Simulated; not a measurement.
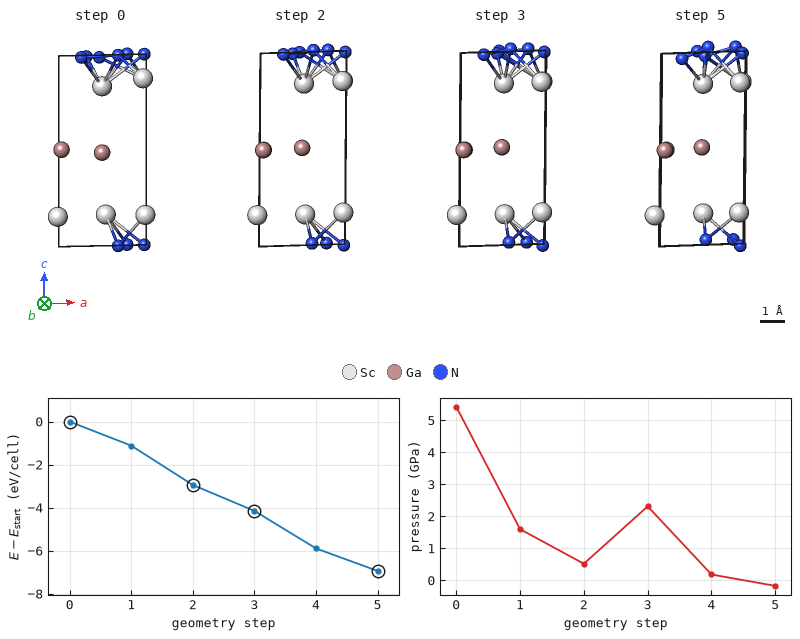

Frames of a relaxation of solid Sc2GaN3 (a generated structure, set up in P1) (coarse preliminary run), marked on the history of the run. A ball-and-stick model of the cell of the calculation, seen along the b axis.

Theory: DFT PBE, scalar-relativistic, plane waves, PAW. Settings: plane-wave cutoff 420 eV; k-point mesh 6 × 4 × 4; occupations gaussian; smearing width 0.2 eV; no spin polarisation; cell and atoms relaxed; force threshold 0.025 eV/Å; at most 60 steps.

Describe the path.

The run was cut off at its time limit before the relaxation converged, so the last structure is only a point on the way. The atom that moves furthest relative to the cell is an N atom (0.70 Å roughly along +a). By element the largest moves are N 0.70 Å, Sc 0.31 Å, Ga 0.27 Å. Cell: a 3.766 → 3.634 Å (−3.5 %), b 6.644 → 7.236 Å (+8.9 %), c 8.204 → 8.290 Å (+1.1 %), α 91.1° → 90.8°, β 88.8° → 87.4°, γ 88.8° → 87.5°. Volume +6.0 %. Near-neighbour distances that change, for instance: N–N 1.921 → 2.614 Å, N–Sc 2.361 → 2.983 Å, N–N 1.933 → 1.335 Å, N–Sc 2.558 → 3.091 Å. New bonds form, among them: N–N (1.76 → 1.38 Å), N–N (1.93 → 1.33 Å). Bond angles that change, for instance: Sc–N–N 79.7° → 121.4°, Sc–N–N 75.5° → 106.4°, N–Sc–N 87.1° → 57.7°. The space group stays P1 (No. 1). Over 5 geometry steps the energy falls by 6.939 eV per cell of the calculation. The largest force component goes from 5.2 to 2.3 eV/Å. Pressure: 5.43 GPa at the start and −0.17 GPa at the end. The run took 9.5 min on 1 thread of Arm Neoverse V2, with other jobs on the host, peak memory 0.74 GiB. From step 0 to 2: Sc and N atoms move most (0.24 Å), volume +3.4 %, energy −2.943 eV per cell of the calculation. From step 2 to 3: an N atom moves most (0.19 Å), volume +0.9 %, energy −1.206 eV per cell of the calculation. From step 3 to 5: an N atom moves most (0.36 Å), volume +1.7 %, energy −2.790 eV per cell of the calculation.

Limits of the set-up: layers or molecules are held without a dispersion correction, so their spacing is unreliable.
